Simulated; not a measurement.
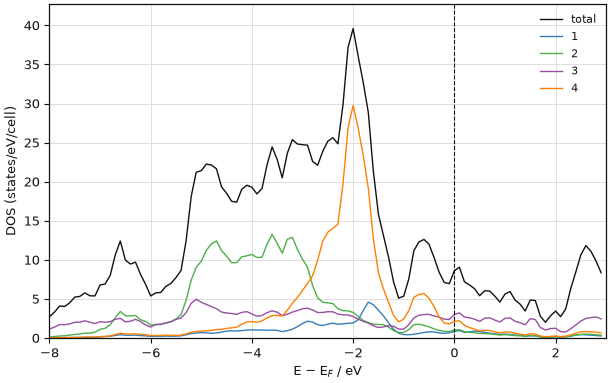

Density of states. Energies are counted from the Fermi level. The partial curves are projected on Löwdin-orthogonalised atomic shells.

Structure: Al10Ni4Pd4RuPt, space group Pm, 20 atoms in the cell.

DFT PBE, scalar-relativistic, plane waves, PAW, no spin polarisation, 6×5×5 k mesh, 420 eV cutoff, Gaussian smearing of 0.1 eV.

Q: The numbered curves are projections. Which is which? The candidates: Al 3p, Ni 3d, Pd 4d, Ru 4d.

A: 1 is Ru 4d; 2 is Pd 4d; 3 is Al 3p; 4 is Ni 3d.

Q: What is the density of states at the Fermi level?

A: It is a metal. The density of states at the Fermi level is about 7.8 per eV and cell (mean within 0.25 eV), or 0.39 per atom.

The run has no spin polarisation, so a magnetic state may lie lower. The structure was built from a prototype or by substitution, so it need not be a known phase. Spin-orbit coupling is left out, which matters for Pt.

Timing: the PBE single point behind this (20 atoms in its input) took 1.7 min on 4 threads of Arm Neoverse V1, with a peak memory of 1.7 GiB. The host was shared with other jobs. The program was a development build.
